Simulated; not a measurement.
```sh
dft run in.yaml --threads 2 --pin off --events-out ev --progress --plain --max-ram 4352MiB
```

```yaml
crystal:
  periodic: [false, false, false]
  atoms:
    - {symbol: C, position_ang: [-0.672908, 0.496782, -0.250903]}
    - {symbol: Al, position_ang: [0.961503, -2.216787, 1.779505]}
    - {symbol: S, position_ang: [0.753266, -0.559045, 0.283251]}
    - {symbol: H, position_ang: [-0.446397, 1.548425, -0.046127]}
    - {symbol: H, position_ang: [-1.529649, 0.162459, 0.337601]}
    - {symbol: H, position_ang: [-0.854864, 0.351564, -1.320974]}
    - {symbol: H, position_ang: [1.582529, 0.129188, -0.631744]}
basis:
  gaussian: {orbitals: "def2-TZVPPD.json"}
total_charge: -1
correlation: {method: ccsd_t}
```

What structure does this define?

Formula CH4AlS(-). This geometry has Cs symmetry. Coordination, clear cases only: 1 C tetrahedral.

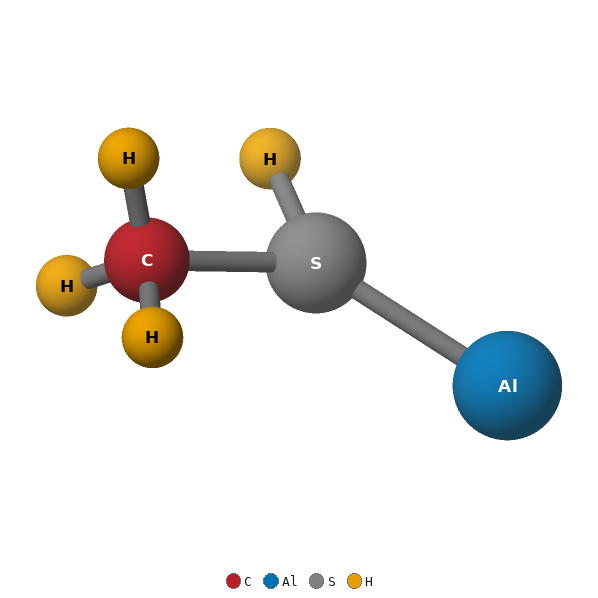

Cost: the CCSD(T)/def2-TZVPPD run behind this (7 atoms in its input) took 82 s (wall time) on 2 threads of Intel Xeon Platinum 8259CL. The host was shared, so the time is rough. The program was a development build.
